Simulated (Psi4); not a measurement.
## CH$_{4}$BOSi: single-point calculation

- system: CH$_{4}$BOSi, multiplicity 2
- method: PBE/def2-SVP, UKS, dispersion D3(BJ) (Psi4 1.11)

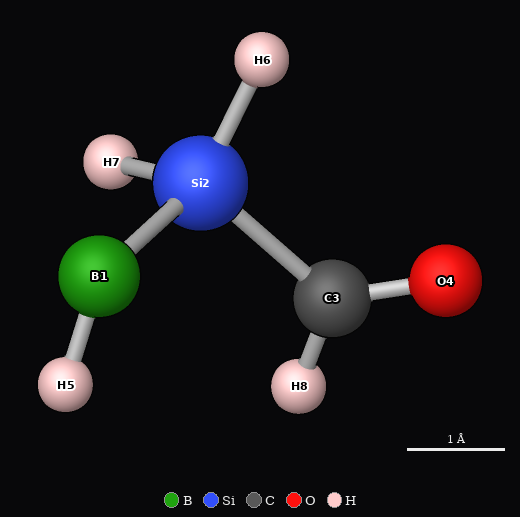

The input geometry (ball-and-stick view, seen at a tilt; atoms are numbered from 1 in the order of the input).

Input file (input.in)
```
memory 1600 mb

molecule molecule1 {
  0 2
  B     -0.950100     0.850000    -1.073100
  Si     0.610800    -0.206000    -0.386500
  C      0.330600    -0.553700     1.494500
  O      1.022800    -0.098400     2.365800
  H     -2.057600     0.518200    -0.767000
  H      1.958100     0.387600    -0.570700
  H      0.542000    -1.540900    -1.055900
  H     -0.539200    -1.202400     1.762900
  symmetry c1
}

set basis def2-SVP
set reference uks

energy_value, wavefunction = energy("pbe-d3bj2b", return_wfn=True)
```

Run as:
```bash
psi4 -i input.in -o input.out -n 1
```

What the program printed
```
Psi4 1.11 release

   => Loading Basis Set <=

    Name: DEF2-SVP
    Role: ORBITAL
    Keyword: BASIS

   => PBE-D3(BJ): Empirical Dispersion <=

        s6 =       1.000000
        s8 =       0.787500
        a1 =       0.428900
        a2 =       4.440700

         ---------------------------------------------------------
                                   SCF
                              UKS Reference
                        1 Threads,   1525 MiB Core
         ---------------------------------------------------------

  ==> Geometry <==

    Molecular point group: c1
    Full point group: C1

    Geometry (in Angstrom), charge = 0, multiplicity = 2:

       Center              X                  Y                   Z               Mass
    ------------   -----------------  -----------------  -----------------  -----------------
         B           -1.328311270935     0.941188456553    -1.530934754449    11.009305360000
         SI           0.232588729065    -0.114811543447    -0.844334754449    27.976926534650
         C           -0.047611270935    -0.462511543447     1.036665245551    12.000000000000
         O            0.644588729065    -0.007211543447     1.907965245551    15.994914619570
         H           -2.435811270935     0.609388456553    -1.224834754449     1.007825032230
         H            1.579888729065     0.478788456553    -1.028534754449     1.007825032230
         H            0.163788729065    -1.449711543447    -1.513734754449     1.007825032230
         H           -0.917411270935    -1.111211543447     1.305065245551     1.007825032230

  Running in c1 symmetry.

  Rotational constants: A =      0.46437  B =      0.11231  C =      0.10045 [cm^-1]
  Rotational constants: A =  13921.50887  B =   3366.94958  C =   3011.34134 [MHz]
  Nuclear repulsion =  126.816105105225716

  Charge       = 0
  Multiplicity = 2
  Electrons    = 37
  Nalpha       = 19
  Nbeta        = 18

  ==> Algorithm <==

  SCF Algorithm Type is DF.
  DIIS enabled.
  MOM disabled.
  Fractional occupation disabled.
  Guess Type is SAD.
  Energy threshold   = 1.00e-06
  Density threshold  = 1.00e-06
  Integral threshold = 1.00e-12

  ==> Primary Basis <==

  Basis Set: DEF2-SVP
    Blend: DEF2-SVP
    Number of shells: 38
    Number of basis functions: 80
    Number of Cartesian functions: 84
    Spherical Harmonics?: true
    Max angular momentum: 2

  ==> DFT Potential <==

   => LibXC <=

    Version 7.1.2

   => Composite Functional: PBE-D3BJ2B <=

    PBE GGA Exchange-Correlation Functional

    Deriv               =              1
    GGA                 =           TRUE
    Meta                =          FALSE

    Exchange Hybrid     =          FALSE
    MP2 Hybrid          =          FALSE

   => Exchange Functionals <=

    1.0000     XC_GGA_X_PBE

   => Correlation Functionals <=

    1.0000     XC_GGA_C_PBE

   => LibXC Density Thresholds  <==

    XC_GGA_C_PBE:  1.00E-12
    XC_GGA_X_PBE:  1.00E-15

   => Molecular Quadrature <=

    Radial Scheme          =       TREUTLER
    Pruning Scheme         =           NONE
    Nuclear Scheme         =       TREUTLER

    Blocking Scheme        =         OCTREE
    BS radius alpha        =              1
    Pruning alpha          =              1
    Radial Points          =             75
    Spherical Points       =            302
    Total Points           =         172980
    Total Blocks           =           1345
    Max Points             =            256
    Max Functions          =             79
    Weights Tolerance      =       1.00E-15

   => Loading Basis Set <=

    Name: (DEF2-SVP AUX)
    Role: JKFIT
    Keyword: DF_BASIS_SCF

  ==> Integral Setup <==

  DFHelper Memory: AOs need 0.023 GiB; user supplied 0.797 GiB.
  SCF_SUBTYPE=INCORE selected. In-core MEM_DF algorithm will be used.
  Using in-core AOs.

  ==> MemDFJK: Density-Fitted J/K Matrices <==

    J tasked:                   Yes
    K tasked:                    No
    wK tasked:                   No
    Memory [MiB]:               816
    Algorithm:                 Core
    Schwarz Cutoff:           1E-12
    Mask sparsity (%):       1.6563
    Fitting Condition:        1E-10

   => Auxiliary Basis Set <=

  Basis Set: (DEF2-SVP AUX)
    Blend: DEF2-UNIVERSAL-JKFIT
    Number of shells: 137
    Number of basis functions: 427
    Number of Cartesian functions: 506
    Spherical Harmonics?: true
    Max angular momentum: 4

  Cached 100.0% of DFT collocation blocks in 0.321 [GiB].

  Minimum eigenvalue in the overlap matrix is 3.8872352830E-03.
  Reciprocal condition number of the overlap matrix is 8.1153398195E-04.
    Using symmetric orthogonalization.

  ==> Pre-Iterations <==

  SCF Guess: Superposition of Atomic Densities via on-the-fly atomic UHF (no occupation information).

   -------------------------
    Irrep   Nso     Nmo
   -------------------------
     A         80      80
   -------------------------
    Total      80      80
   -------------------------

  ==> Iterations <==

                           Total Energy        Delta E     RMS |[F,P]|

   @DF-UKS iter SAD:  -428.86821463263658   -4.28868e+02   0.00000e+00
   @DF-UKS iter   1:  -429.22899726380797   -3.60783e-01   7.06256e-03 ADIIS/DIIS
   @DF-UKS iter   2:  -427.12918938369586    2.09981e+00   2.10116e-02 ADIIS/DIIS
   @DF-UKS iter   3:  -429.21242364552876   -2.08323e+00   6.00642e-03 ADIIS/DIIS
   @DF-UKS iter   4:  -429.41234915195639   -1.99926e-01   1.04871e-03 ADIIS/DIIS
   @DF-UKS iter   5:  -429.41591666021407   -3.56751e-03   6.81223e-04 ADIIS/DIIS
   @DF-UKS iter   6:  -429.41722646299399   -1.30980e-03   3.25036e-04 ADIIS/DIIS
   @DF-UKS iter   7:  -429.41784093405164   -6.14471e-04   1.26260e-04 ADIIS/DIIS
   @DF-UKS iter   8:  -429.41789506596876   -5.41319e-05   5.45117e-05 DIIS
   @DF-UKS iter   9:  -429.41790994307473   -1.48771e-05   1.13787e-05 DIIS
   @DF-UKS iter  10:  -429.41791083901848   -8.95944e-07   4.89214e-06 DIIS
   @DF-UKS iter  11:  -429.41791101764323   -1.78625e-07   1.86985e-06 DIIS
   @DF-UKS iter  12:  -429.41791104624753   -2.86043e-08   4.52692e-07 DIIS
  Energy and wave function converged.

  ==> Post-Iterations <==

   Electrons on quadrature grid:
      Nalpha   =   19.0000143000 ; deviation = 1.430e-05
      Nbeta    =   18.0000050371 ; deviation = 5.037e-06
      Ntotal   =   37.0000193371 ; deviation = 1.934e-05

   @Spin Contamination Metric:   4.415300391E-03
   @S^2 Expected:                7.500000000E-01
   @S^2 Observed:                7.544153004E-01
   @S   Expected:                5.000000000E-01
   @S   Observed:                5.000000000E-01

    Orbital Energies [Eh]
    ---------------------

    Alpha Occupied:

       1A    -65.401256     2A    -18.783891     3A     -9.989013
       4A     -6.574357     5A     -5.060223     6A     -3.474849
       7A     -3.474251     8A     -3.473386     9A     -0.971040
      10A     -0.570607    11A     -0.494301    12A     -0.435113
      13A     -0.407677    14A     -0.378268    15A     -0.370932
      16A     -0.323109    17A     -0.290707    18A     -0.217798
      19A     -0.188393

    Alpha Virtual:

      20A     -0.146086    21A     -0.093021    22A      0.015664
      23A      0.032486    24A      0.048803    25A      0.071471
      26A      0.095008    27A      0.124324    28A      0.170175
      29A      0.202672    30A      0.226926    31A      0.246709
      32A      0.265930    33A      0.275589    34A      0.322558
      35A      0.366906    36A      0.382110    37A      0.434907
      38A      0.452827    39A      0.488836    40A      0.513633
      41A      0.518593    42A      0.562566    43A      0.584299
      44A      0.615960    45A      0.631234    46A      0.726884
      47A      0.729249    48A      0.803605    49A      0.826263
      50A      0.844612    51A      0.907783    52A      0.948494
      53A      0.994442    54A      1.052313    55A      1.079151
      56A      1.256489    57A      1.296531    58A      1.301758
      59A      1.338080    60A      1.440297    61A      1.498060
      62A      1.542386    63A      1.604125    64A      1.610463
      65A      1.662150    66A      1.709286    67A      1.717111
      68A      1.756762    69A      1.892911    70A      1.938025
      71A      1.997334    72A      2.112713    73A      2.299532
      74A      2.418305    75A      2.469830    76A      2.571105
      77A      2.705215    78A      3.015102    79A      3.185253
      80A      3.461501

    Beta Occupied:

       1A    -65.401128     2A    -18.783321     3A     -9.988584
       4A     -6.563863     5A     -5.060062     6A     -3.474793
       7A     -3.474156     8A     -3.472949     9A     -0.970083
      10A     -0.567917    11A     -0.489775    12A     -0.424026
      13A     -0.403836    14A     -0.377509    15A     -0.368062
      16A     -0.321308    17A     -0.282838    18A     -0.210209

    Beta Virtual:

      19A     -0.129373    20A     -0.115500    21A     -0.083405
      22A      0.021145    23A      0.039661    24A      0.051204
      25A      0.077001    26A      0.101509    27A      0.138636
      28A      0.184276    29A      0.205994    30A      0.233814
      31A      0.261356    32A      0.291677    33A      0.304945
      34A      0.333891    35A      0.372117    36A      0.387486
      37A      0.443889    38A      0.458883    39A      0.490795
      40A      0.517076    41A      0.519897    42A      0.564143
      43A      0.586646    44A      0.627033    45A      0.639351
      46A      0.728888    47A      0.734682    48A      0.810776
      49A      0.831588    50A      0.846335    51A      0.940629
      52A      0.950648    53A      1.049797    54A      1.064790
      55A      1.113152    56A      1.261752    57A      1.298519
      58A      1.317588    59A      1.365902    60A      1.447031
      61A      1.501433    62A      1.550167    63A      1.605741
      64A      1.611317    65A      1.665384    66A      1.716734
      67A      1.720937    68A      1.779720    69A      1.895064
      70A      1.939304    71A      1.999183    72A      2.114423
      73A      2.301025    74A      2.430238    75A      2.471240
      76A      2.572861    77A      2.706379    78A      3.016727
      79A      3.186194    80A      3.462421

    Final Occupation by Irrep:
              A
    DOCC [    18 ]
    SOCC [     1 ]
    NA   [    19 ]
    NB   [    18 ]

  @DF-UKS Final Energy:  -429.41791104624753

   => Energetics <=

    Nuclear Repulsion Energy =            126.8161051052257164
    One-Electron Energy =                -842.4635759254816776
    Two-Electron Energy =                 326.2386742449014037
    DFT Exchange-Correlation Energy =     -40.0033170308046380
    Empirical Dispersion Energy =          -0.0057974400883398
    VV10 Nonlocal Energy =                  0.0000000000000000
    Total Energy =                       -429.4179110462475251

  UHF NO Occupations:
  HONO-2 :   17  A 1.9994036
  HONO-1 :   18  A 1.9987648
  HONO-0 :   19  A 1.0000000
  LUNO+0 :   20  A 0.0012352
  LUNO+1 :   21  A 0.0005964
  LUNO+2 :   22  A 0.0002952
  LUNO+3 :   23  A 0.0000744

Computation Completed

Properties will be evaluated at   0.000000,   0.000000,   0.000000 [a0]

Properties computed using the SCF density matrix

 Multipole Moments:

 ------------------------------------------------------------------------------------
     Multipole            Electronic (a.u.)      Nuclear  (a.u.)        Total (a.u.)
 ------------------------------------------------------------------------------------

 L = 1.  Multiply by 2.5417464519 to convert [e a0] to [Debye]
 Dipole X            :         -0.1880075           -0.2339803           -0.4219877
 Dipole Y            :          1.8875146           -2.2807617           -0.3932471
 Dipole Z            :          0.5233003           -0.8573421           -0.3340418
 Magnitude           :                                                    0.6665590

 ------------------------------------------------------------------------------------

	total time  =         20 seconds =       0.33 minutes

    Psi4 run time: 0:00:20.05
```

Summary

```tsv
quantity	value
outcome	converged
total energy	−429.417911 hartree
dispersion energy	−0.005797 hartree
basis functions	80
⟨S²⟩	0.754
dipole moment	1.69 D
hardware	1 thread of Intel Xeon @ 2.50GHz (Skylake/Cascade Lake), 189 GiB of memory available, shared host
wall time	23 s
peak memory	0.57 GiB
```
